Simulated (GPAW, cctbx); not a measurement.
# Structure factors of MgF₂ by PBE, LDA and RPBE

MgF₂, tetragonal, space group P4₂/mnm (No. 136), a = 4.672 Å and c = 3.075 Å. The same cell was run with PBE, LDA and RPBE in GPAW, and the bars show how far three structure factors of the conventional cell lie from those by PBE. The geometry is the one relaxed with PBE. Core electrons are frozen as in free atoms.

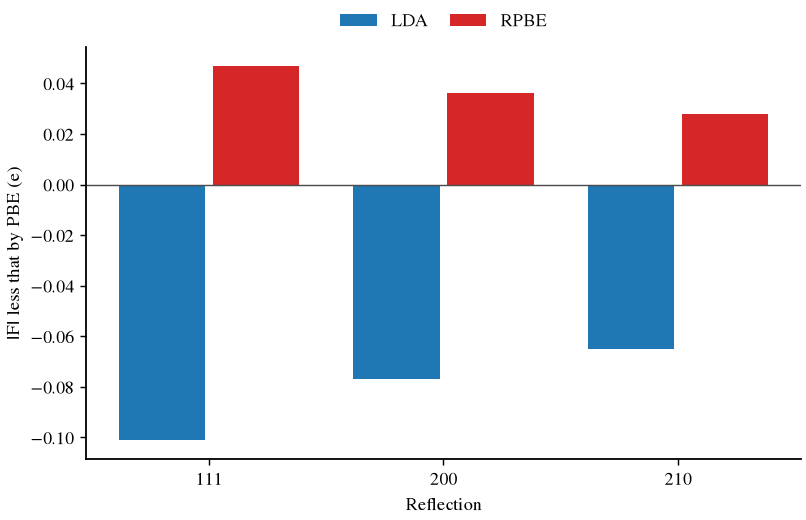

```
functional  F(111) (e)  F(200) (e)  F(210) (e)
       PBE      23.257       3.780      14.476
       LDA      23.156       3.703      14.411
      RPBE      23.304       3.816      14.504
```

The largest difference is −0.101 e, by LDA on 111. For comparison, bonding itself changes |F| of 111 by 0.827 e with PBE, so the choice of functional is a small correction to it.

Unless a measurement is named, the values are calculated.

Wall times of the underlying runs (MgF2), on shared hosts:

| program | run | level | atoms | k-mesh | cutoff | hardware | runs | wall time |
| --- | --- | --- | --- | --- | --- | --- | --- | --- |
| GPAW | SCF and density | PBE | 6 | 6×4×4 | 550 eV | 4 MPI ranks of Arm Neoverse V1 | 1 | 14 s |
| cctbx | structure factors | – | – | – | – | 1 thread of Arm Neoverse V1 | 3 | 0.27 to 0.3 s each |
| GPAW | SCF and density | LDA | 6 | 6×4×4 | 550 eV | 4 MPI ranks of Arm Neoverse V1 | 1 | 13 s |
| GPAW | SCF and density | RPBE | 6 | 6×4×4 | 550 eV | 4 MPI ranks of Arm Neoverse V1 | 1 | 14 s |

Each time is that of one step. Some steps read the files of earlier runs, which need not all be listed here.
